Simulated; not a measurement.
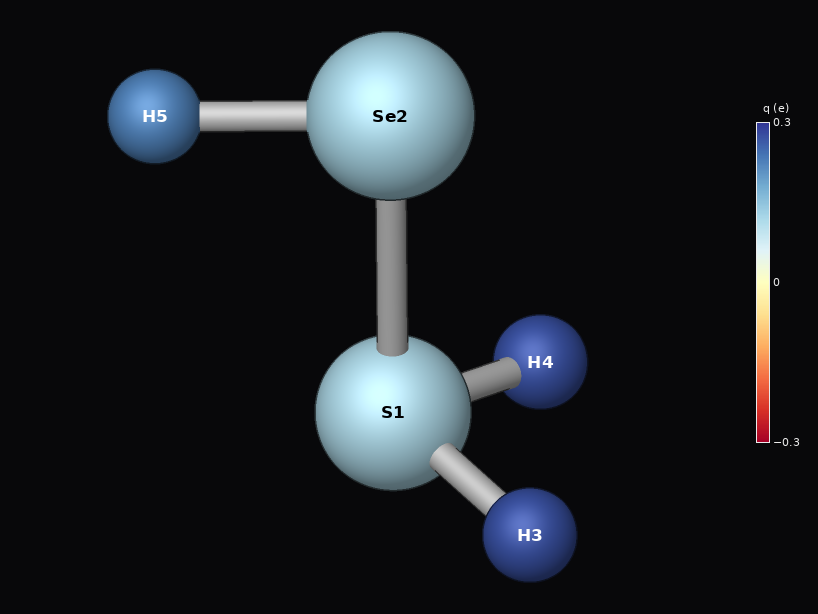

Atoms are coloured by their Mulliken charges. Charge +1, singlet. Computed geometry: PBE0-D4/def2-TZVP optimisation. No frequency run is at hand to confirm it as a minimum. Level of theory: RKS PBE0-D4/def2-TZVP.

Give the Mulliken charges atom by atom.

```csv
atom,value (e)
S1,0.11
Se2,0.12
H3,0.27
H4,0.27
H5,0.22
```

Mulliken values depend strongly on the basis set and can even reverse the polarity of a bond.

Time and hardware: the PBE0-D4/def2-TZVP relaxation behind this (5 atoms in its input) needed 10 s (wall time) on 2 threads of Arm Neoverse V1. The host was shared with other jobs. The program was a development build.
